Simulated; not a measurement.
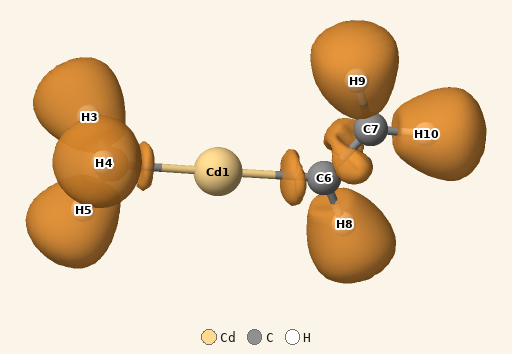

Figure. C3H6Cd (CdMe(vinyl)). Isosurface of the electron localisation function at 0.8 (orange), seen at a tilt. Only the valence region is drawn (cores and ρ < 0.01 e/Å³ removed).

Geometry: PBE-D4/def2-SVP; core potentials replace the inner electrons of Cd.

Computed with RKS PBE0-D4/def2-TZVP.

| atom | x (Å) | y (Å) | z (Å) |
| --- | --- | --- | --- |
| Cd | -0.1112 | -0.2688 | 0.4763 |
| C | -0.2301 | 0.0459 | 2.5689 |
| H | -0.9568 | 0.8497 | 2.8031 |
| H | 0.7578 | 0.3393 | 2.9775 |
| H | -0.5581 | -0.8794 | 3.0842 |
| C | 0.0125 | -0.5647 | -1.6087 |
| C | 0.3330 | 0.4010 | -2.4956 |
| H | -0.1952 | -1.5706 | -2.0243 |
| H | 0.5602 | 1.4404 | -2.1967 |
| H | 0.3880 | 0.2073 | -3.5846 |

Where are the electrons localised?

The surface consists of one region between bonded C–C atoms (shared pairs), six regions around hydrogen nuclei and two lobes of the valence shell of C pointing towards Cd (polar bonds).

Values along some short contacts:
C–C (1.35 Å): the ELF peaks at about 0.90 between the atoms; a covalent bond. C–Cd (2.11 Å): the ELF peaks at about 0.90 in the valence shell of C, 0.7 Å from its nucleus, and is about 0.30 at the midpoint.

The PBE0-D4/def2-TZVP single point behind this (10 atoms in its input) took 1.6 s (wall time) on 4 threads of Arm Neoverse V1. Launch command: `dft run in.yaml --threads 4 --pin off --events-out ev --progress --plain --max-ram 3916MiB`. The host was shared, and the program was a development build.
